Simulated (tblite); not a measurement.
# A workflow on BSiN2H6Cl (SMILES NB(Cl)N[SiH3])

Wanted: a structure relaxation (GFN1-xTB), then vibrational wavenumbers, then energy and one-electron properties, then energy and one-electron properties (GFN1-xTB) of BSiN2H6Cl. 

Program for the calculation: tblite 0.8.0.

4 further runs of the same task are left out: 1 that didn't finish, 3 set aside as unsound or not needed.

**1. The molecule**

The species is BSiN2H6Cl (11 atoms), meant as a singlet with charge 0. SMILES: `NB(Cl)N[SiH3]`. Geometry: a rough force-field guess. This is one conformer, not always the lowest. The run starts from this shape.

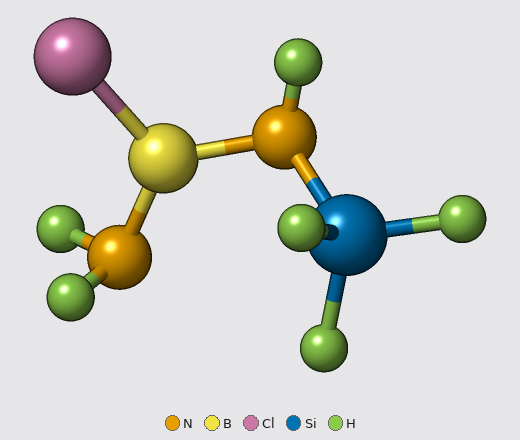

The structure, seen from a chosen angle (nitrogen amber, boron yellow, chlorine pink, silicon blue, hydrogen green).

**2. A geometry optimisation at GFN1-xTB (run 1)**

Contents of run.py:

```python
import json
import numpy as np
from ase.io.zmatrix import parse_zmatrix
from tblite.ase import TBLite
from ase.units import kJ, mol as mol_
from ase.units import Debye
from ase.optimize import LBFGS

molecule = parse_zmatrix("""
N
B 1 1.486556
Cl 2 1.84263 1 120.60834
N 2 1.526931 1 121.11999 3 -178.97517
Si 4 1.760871 2 109.41375 1 -65.00321
H 1 1.120104 2 105.73598 4 -124.79536
H 1 1.053464 6 103.2606 2 114.23062
H 4 1.023482 2 109.51517 1 174.90802
H 5 1.517008 4 112.04795 8 176.94142
H 5 1.486452 9 106.3996 4 118.53349
H 5 1.45015 10 109.85092 9 -117.59594
""")
start = molecule.get_positions()

molecule.calc = TBLite(method="GFN1-xTB", accuracy=0.1, verbosity=0)
opt = LBFGS(molecule, trajectory="opt.traj", logfile="-")
done = opt.run(fmax=0.005, steps=500)
print("converged:", done, "after", opt.nsteps, "steps")
print(f"Potential energy: {molecule.get_potential_energy() / (kJ / mol_):.6f} kJ/mol")
print(f"Dipole: {np.linalg.norm(molecule.get_dipole_moment()) / Debye:.4f} D")
print("Charges:", np.round(molecule.get_charges(), 4))
print("Final positions (angstrom):")
for a in molecule:
    print(f"{a.symbol:<2} {a.x:12.6f} {a.y:12.6f} {a.z:12.6f}")
print(f"largest displacement {np.linalg.norm(molecule.positions - start, axis=1).max():.4f} angstrom")
json.dump(dict(energy=molecule.get_potential_energy(), forces=molecule.get_forces().tolist(), dipole=molecule.get_dipole_moment().tolist(), charges=molecule.get_charges().tolist(),
               symbols=molecule.get_chemical_symbols(), start=start.tolist(), final=molecule.positions.tolist(), success=bool(done)), open("results.json", "w"))
```

Launch:

```sh
$ python run.py
```

What it wrote:

```text
Step     Time          Energy          fmax
LBFGS:    0 hh:mm:ss     -469.549809        3.016692
LBFGS:    1 hh:mm:ss     -469.891828        1.587074
LBFGS:    2 hh:mm:ss     -470.018080        1.564271
LBFGS:    3 hh:mm:ss     -470.062134        0.721500
LBFGS:    4 hh:mm:ss     -470.087978        0.444485
LBFGS:    5 hh:mm:ss     -470.103573        0.469184
LBFGS:    6 hh:mm:ss     -470.123734        0.488782
LBFGS:    7 hh:mm:ss     -470.144632        0.427257
LBFGS:    8 hh:mm:ss     -470.164286        0.405073
LBFGS:    9 hh:mm:ss     -470.178353        0.350769
LBFGS:   10 hh:mm:ss     -470.192185        0.370583
LBFGS:   11 hh:mm:ss     -470.208818        0.436152
LBFGS:   12 hh:mm:ss     -470.230474        0.484878
LBFGS:   13 hh:mm:ss     -470.256962        0.585403
LBFGS:   14 hh:mm:ss     -470.288210        0.595924
LBFGS:   15 hh:mm:ss     -470.320009        0.478567
[... 60 lines of this table left out ...]
LBFGS:   76 hh:mm:ss     -470.987574        0.011371
LBFGS:   77 hh:mm:ss     -470.987588        0.008895
LBFGS:   78 hh:mm:ss     -470.987596        0.008279
LBFGS:   79 hh:mm:ss     -470.987602        0.007491
LBFGS:   80 hh:mm:ss     -470.987610        0.007650
LBFGS:   81 hh:mm:ss     -470.987618        0.006839
LBFGS:   82 hh:mm:ss     -470.987625        0.005027
LBFGS:   83 hh:mm:ss     -470.987628        0.003781
converged: True after 83 steps
Potential energy: -45443.398081 kJ/mol
Dipole: 1.9154 D
Charges: [-0.4888  0.4654 -0.2743 -0.4467  0.3032  0.2175  0.2217  0.2227 -0.0762
 -0.073  -0.0715]
Final positions (angstrom):
N      0.193438     0.318093     0.084645
B      1.560274     0.137170    -0.124271
Cl     2.413291     1.265779    -1.202464
N      2.316346    -0.928803     0.489923
Si     1.911092    -2.195043     1.600909
H     -0.326696     1.052324    -0.355606
H     -0.340579    -0.285994     0.681219
H      3.287646    -0.862133     0.205139
H      0.485082    -2.434333     1.498004
H      2.248422    -1.821177     2.962163
H      2.660795    -3.373449     1.216218
largest displacement 1.2444 angstrom
```

It took 1 s on 1 thread of Arm Neoverse V2, shared host.

The path in brief:

```csv
step,energy from the first frame kept (eV),largest force (eV/Å)
0,0.0000,3.0167
4,-0.5382,0.4445
8,-0.6145,0.4051
12,-0.6807,0.4849
16,-0.7929,0.4685
20,-0.9375,1.1532
24,-1.1995,1.8094
28,-1.3559,0.4544
32,-1.4023,0.1309
36,-1.4102,0.1180
40,-1.4138,0.1204
44,-1.4259,0.1941
48,-1.4318,0.0788
52,-1.4357,0.0911
56,-1.4370,0.0265
60,-1.4373,0.0237
64,-1.4375,0.0178
68,-1.4376,0.0106
72,-1.4377,0.0117
76,-1.4378,0.0114
80,-1.4378,0.0077
83,-1.4378,0.0038
```

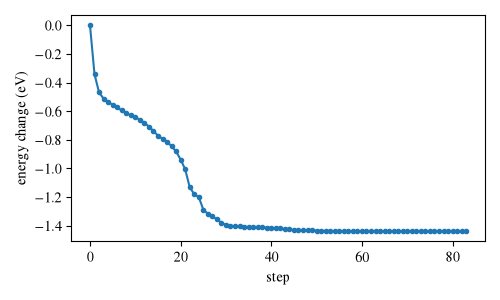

Energy along the run.

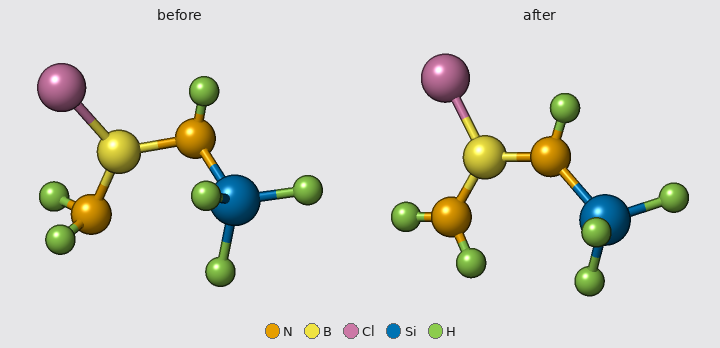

Before and after, at one scale.

After the run. Bond lengths: N1–B2 1.394 Å, B2–Cl3 1.779 Å, B2–N4 1.444 Å, N4–Si5 1.733 Å, N1–H6 1.002 Å, N1–H7 1.003 Å, N4–H8 1.014 Å, Si5–H9 1.450 Å, Si5–H10 1.451 Å, Si5–H11 1.449 Å. Some angles: N1–B2–Cl3 118.6°, N1–B2–N4 123.0°, Cl3–B2–N4 118.4°, B2–N4–Si5 133.6°, B2–N1–H6 122.6°, B2–N1–H7 122.2°, B2–N4–H8 109.5°, Si5–N4–H8 116.9°, N4–Si5–H9 107.8°, N4–Si5–H10 111.0°.

**3. The harmonic vibrations at GFN1-xTB (run 2)**

Contents of molecule.xyz:

```xyz
11

N      0.193438     0.318093     0.084645
B      1.560274     0.137170    -0.124271
Cl     2.413291     1.265779    -1.202464
N      2.316346    -0.928803     0.489923
Si     1.911092    -2.195043     1.600909
H     -0.326696     1.052324    -0.355606
H     -0.340579    -0.285994     0.681219
H      3.287646    -0.862133     0.205139
H      0.485082    -2.434333     1.498004
H      2.248422    -1.821177     2.962163
H      2.660795    -3.373449     1.216218
```

Contents of script.py:

```python
import json
import numpy as np
from ase.io import read
from tblite.ase import TBLite
from ase.units import kJ, mol as mol_
from ase.units import Debye
from ase.vibrations import Vibrations
from ase.thermochemistry import IdealGasThermo

mol = read("molecule.xyz")
start = mol.get_positions()

mol.calc = TBLite(method="GFN1-xTB", multiplicity=1, accuracy=0.01, verbosity=0)
print(f"E: {mol.get_potential_energy() / (kJ / mol_):.6f} kJ/mol")
print(f"Dipole: {np.linalg.norm(mol.get_dipole_moment()) / Debye:.4f} D")
print("Charges:", np.round(mol.get_charges(), 4))
vib = Vibrations(mol, delta=0.005, nfree=2)
vib.run()
vib.summary()
nvib = 3 * len(mol) - 6
keep = np.sort(np.argsort(np.abs(vib.get_energies()))[-nvib:])  # drop translations and rotations, keep imaginary modes
hnu = vib.get_energies()[keep]
thermo = IdealGasThermo(vib_energies=hnu, potentialenergy=mol.get_potential_energy(), atoms=mol, geometry="nonlinear",
                        symmetrynumber=1, spin=0.0, ignore_imag_modes=True)
G = thermo.get_gibbs_energy(temperature=500.0, pressure=101325.0)
H, S = thermo.get_enthalpy(500.0, verbose=False), thermo.get_entropy(500.0, 101325.0, verbose=False)
json.dump(dict(energy=mol.get_potential_energy(), forces=mol.get_forces().tolist(), dipole=mol.get_dipole_moment().tolist(), charges=mol.get_charges().tolist(),
               symbols=mol.get_chemical_symbols(), start=start.tolist(), final=mol.positions.tolist(), hnu=[[e.real, e.imag] for e in hnu], G=G, H=H, S=S, zpe=thermo.get_ZPE_correction()), open("results.json", "w"))
```

Launch:

```sh
$ python script.py
```

What it wrote:

```text
E: -45443.398081 kJ/mol
Dipole: 1.9154 D
Charges: [-0.4888  0.4654 -0.2743 -0.4467  0.3032  0.2175  0.2217  0.2227 -0.0762
 -0.073  -0.0715]
---------------------
  #    meV     cm^-1
---------------------
  0    3.2i     26.1i
  1    0.6i      4.9i
  2    0.3i      2.1i
  3    0.0i      0.0i
  4    0.0       0.0
  5    0.0       0.0
  6    0.1       1.1
  7    9.6      77.8
  8   18.1     146.1
  9   31.4     253.0
 10   40.7     327.9
 11   51.7     416.9
 12   54.2     437.4
 13   60.8     490.7
 14   69.3     559.2
 15   72.5     584.6
 16   76.2     614.3
 17   83.6     674.0
 18   95.9     773.3
 19  104.7     844.3
 20  106.4     857.8
 21  108.5     874.9
 22  113.9     919.0
 23  131.3    1058.9
 24  153.7    1239.3
 25  168.0    1355.1
 26  188.2    1518.2
 27  274.7    2215.4
 28  275.9    2225.2
 29  277.0    2234.2
 30  423.0    3411.8
 31  439.7    3546.2
 32  450.8    3636.2
---------------------
Zero-point energy: 1.940 eV
UserWarning: 1 imag modes removed
  warn(f"{n_imag} imag modes removed", UserWarning)
Enthalpy components at T = 500.00 K:
===============================
Enthalpy components at T = 500.00 K:
===============================
E_pot               -470.988 eV
E_ZPE                  1.940 eV
Cv_trans (0->T)        0.065 eV
Cv_rot (0->T)          0.065 eV
Cv_vib (0->T)          0.323 eV
-------------------------------
U                   -468.595 eV
===============================
(C_v -> C_p)           0.043 eV
-------------------------------
H                   -468.552 eV
===============================

Entropy components at T = 500.00 K and P = 101325.0 Pa:
=================================================
{"":15s}{"S":13s}     {"T*S:13s}
S_trans (1 bar)    0.0018453 eV/K        0.923 eV
S_rot              0.0012680 eV/K        0.634 eV
S_elec             0.0000000 eV/K        0.000 eV
S_vib              0.0011760 eV/K        0.588 eV
S (1 bar -> P)    -0.0000011 eV/K       -0.001 eV
-------------------------------------------------
S                  0.0042882 eV/K        2.144 eV
=================================================

Free energy components at T = 500.00 K and P = 101325.0 Pa:
=======================
    H       -468.552 eV
 -T*S         -2.144 eV
-----------------------
    G       -470.696 eV
=======================
```

It took 1.1 s on 1 thread of Arm Neoverse V2, shared host.

**4. The charge distribution at GFN1-xTB (run 3)**

Edit molecule.xyz of step 3 so:

```diff
@@ -1,3 +1,3 @@
 11
-
+start geometry
 N      0.193438     0.318093     0.084645
```

Contents of xtb_job.py:

```python
import json
import numpy as np
from tblite.interface import Calculator
from tblite.interface import symbols_to_numbers

symbols = list(map(str, np.loadtxt("molecule.xyz", skiprows=2, usecols=0, dtype=str, ndmin=1)))
numbers = np.array(symbols_to_numbers(symbols))
positions = np.loadtxt("molecule.xyz", skiprows=2, usecols=(1, 2, 3), ndmin=2) / 0.529177210903

def energy(solvent=None):
    xtb = Calculator("GFN1-xTB", numbers, positions, charge=0, uhf=0)
    xtb.set("verbosity", 0)
    if solvent:
        xtb.add("gbsa-solvation", solvent)
    return xtb.singlepoint()

sp = energy()
solvents = ["benzene", "acetone", "toluene", "ch2cl2", "dmso", "acetonitrile", "methanol", "water"]
runs = [energy(s) for s in solvents]
print(f"gas phase: E = {sp.get('energy'):.8f} Eh, dipole {np.linalg.norm(sp.get('dipole')) * 2.541746:.3f} D")
print("solvent          dG(solv)/kcal/mol   dipole/D")
for s, x in zip(solvents, runs):
    print(f"{s:<14} {(x.get('energy') - sp.get('energy')) * 627.5095:12.4f} {np.linalg.norm(x.get('dipole')) * 2.541746:12.3f}")
out = {k: np.asarray(sp.get(k)).tolist() for k in ("energy", "gradient", "charges", "dipole", "orbital-energies", "orbital-occupations")}
out.update(symbols=symbols, positions=(positions * 0.529177210903).tolist(), state_energies=[float(x.get("energy")) for x in runs], state_dipoles=[float(np.linalg.norm(x.get("dipole"))) for x in runs])
json.dump(out, open("results.json", "w"))
```

Launch:

```sh
$ python xtb_job.py
```

What it wrote:

```text
gas phase: E = -17.30847623 Eh, dipole 1.915 D
solvent          dG(solv)/kcal/mol   dipole/D
benzene             -5.6711        2.098
acetone             -7.7485        2.113
toluene             -5.6711        2.098
ch2cl2              -6.6518        2.143
dmso                -6.9684        2.135
acetonitrile        -6.9457        2.134
methanol            -7.3349        2.187
water               -4.2678        2.227
```

Wall time 0.16 s (1 thread of Arm Neoverse V2, shared host).

Atomic charges (e):

```csv
atom,Mulliken
N1,-0.489
B2,+0.465
Cl3,-0.274
N4,-0.447
Si5,+0.303
H6,+0.218
H7,+0.222
H8,+0.223
H9,-0.076
H10,-0.073
H11,-0.072
```

**5. Energy and one-electron properties at GFN1-xTB (run 4)**

Contents of geom.xyz:

```xyz
11

N      0.193438     0.318093     0.084645
B      1.560274     0.137170    -0.124271
Cl     2.413291     1.265779    -1.202464
N      2.316346    -0.928803     0.489923
Si     1.911092    -2.195043     1.600909
H     -0.326696     1.052324    -0.355606
H     -0.340579    -0.285994     0.681219
H      3.287646    -0.862133     0.205139
H      0.485082    -2.434333     1.498004
H      2.248422    -1.821177     2.962163
H      2.660795    -3.373449     1.216218
```

Contents of calc.py:

```python
import json
import numpy as np
from tblite.interface import Calculator
from tblite.interface import symbols_to_numbers

symbols = list(map(str, np.loadtxt("geom.xyz", skiprows=2, usecols=0, dtype=str, ndmin=1)))
numbers = np.array(symbols_to_numbers(symbols))
positions = np.loadtxt("geom.xyz", skiprows=2, usecols=(1, 2, 3), ndmin=2) / 0.5291772

def run(charge, uhf):
    calculator = Calculator("GFN1-xTB", numbers, positions, charge=charge, uhf=uhf)
    calculator.add("spin-polarization", 1.0)
    return calculator.singlepoint()

states = [[0, 0], [0, 2], [0, 4]]  # charge, unpaired electrons
runs = [run(q, n) for q, n in states]
e = np.array([x.get('energy') for x in runs])
for (q, n), x in zip(states, e):
    print(f"charge {q:+d}, {n} unpaired: E = {x:.8f} Eh, relative {(x - e[0]) * 2625.4996:.4f} kJ/mol")
out = {k: np.asarray(runs[0].get(k)).tolist() for k in ("energy", "gradient", "charges", "dipole", "orbital-energies", "orbital-occupations")}
out.update(symbols=symbols, positions=(positions * 0.529177210903).tolist(), state_energies=e.tolist(), state_charges=[x.get("charges").tolist() for x in runs])
json.dump(out, open("results.json", "w"))
```

Launch:

```sh
$ python calc.py
```

What it wrote:

```text
------------------------------------------------------------
  cycle        total energy    energy error   density error
------------------------------------------------------------
      1     -17.21606405000  -1.7368402E+01   3.9912038E-01
      2     -17.30505937778  -8.8995328E-02   2.0536664E-01
      3     -17.30672274417  -1.6633664E-03   6.1490358E-02
[... 5 lines of this table left out ...]
      9     -17.30847622570  -5.0388280E-09   1.9770308E-05
------------------------------------------------------------

 total:                                   0.007 sec
------------------------------------------------------------
  cycle        total energy    energy error   density error
------------------------------------------------------------
      1     -17.01078136110  -1.7163119E+01   4.0376437E-01
      2     -16.97745718804   3.3324173E-02   2.2760134E-01
      3     -16.81625469592   1.6120249E-01   2.4920622E-01
[... 15 lines of this table left out ...]
     19     -17.07809086811  -4.9589641E-08   8.0987965E-06
------------------------------------------------------------

 total:                                   0.011 sec
------------------------------------------------------------
  cycle        total energy    energy error   density error
------------------------------------------------------------
      1     -16.75311308883  -1.6905451E+01   4.5296732E-01
      2     -16.71649587902   3.6617210E-02   2.6918144E-01
      3     -16.38212964388   3.3436624E-01   2.7717516E-01
[... 13 lines of this table left out ...]
     17     -16.82228998544  -3.9880334E-08   1.3601647E-05
------------------------------------------------------------

 total:                                   0.010 sec
charge +0, 0 unpaired: E = -17.30847623 Eh, relative 0.0000 kJ/mol
charge +0, 2 unpaired: E = -17.07809087 Eh, relative 604.8767 kJ/mol
charge +0, 4 unpaired: E = -16.82228999 Eh, relative 1276.4818 kJ/mol
```

Wall time 0.16 s (1 thread of Arm Neoverse V2, shared host).

Atomic charges (e):

```csv
atom,Mulliken
N1,-0.489
B2,+0.466
Cl3,-0.274
N4,-0.447
Si5,+0.303
H6,+0.218
H7,+0.222
H8,+0.223
H9,-0.076
H10,-0.073
H11,-0.072
```

**6. Outcome**

```
                                    quantity                 value
    run 1, GFN1-xTB: total energy at the end          -17.30848 Eh
              run 1, GFN1-xTB: dipole moment                1.92 D
   run 2, GFN1-xTB: largest force on an atom            0.004 eV/Å
 run 2, GFN1-xTB: lowest harmonic wavenumber  26i cm⁻¹ (imaginary)
run 2, GFN1-xTB: highest harmonic wavenumber             3636 cm⁻¹
                run 3, GFN1-xTB: HOMO energy             -11.47 eV
                run 3, GFN1-xTB: LUMO energy              -5.37 eV
              run 3, GFN1-xTB: HOMO–LUMO gap               6.10 eV
```

The optimisation (run 1, GFN1-xTB) took 83 steps and changed the energy by -1.438 eV. 1 mode is imaginary (lowest 26i cm⁻¹); so small a value may be numerical noise or a very soft motion. Mulliken charges (run 2, GFN1-xTB) run from -0.49 on N1 to +0.47 on B2.
